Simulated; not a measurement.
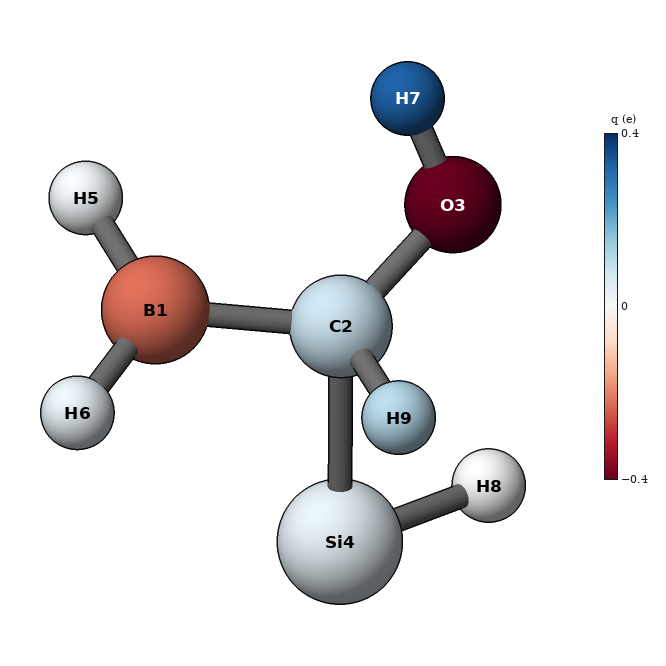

Atoms are coloured by their Mulliken charges. The geometry was computed by an optimisation with PBE0-D4/def2-TZVP. No frequency run is at hand to confirm it as a minimum. Method: RKS PBE0-D4/def2-TZVP.

Q: Which atom carries the highest charge (most positive or least negative)?

A: H7 (0.33 e).

Q: And the lowest?

A: O3 (−0.40 e).

List the Mulliken charges.

```tsv
atom	value (e)
B1	−0.22
C2	0.09
O3	−0.40
Si4	0.04
H5	0.01
H6	0.03
H7	0.33
H8	0.00
H9	0.11
```

Mulliken values depend strongly on the basis set and can even reverse the polarity of a bond.

A run of the PBE0-D4/def2-TZVP calculation behind this (9 atoms in its input) took 70 s on 2 threads of AMD EPYC 7R43. The host was shared with other jobs. The program was a development build.
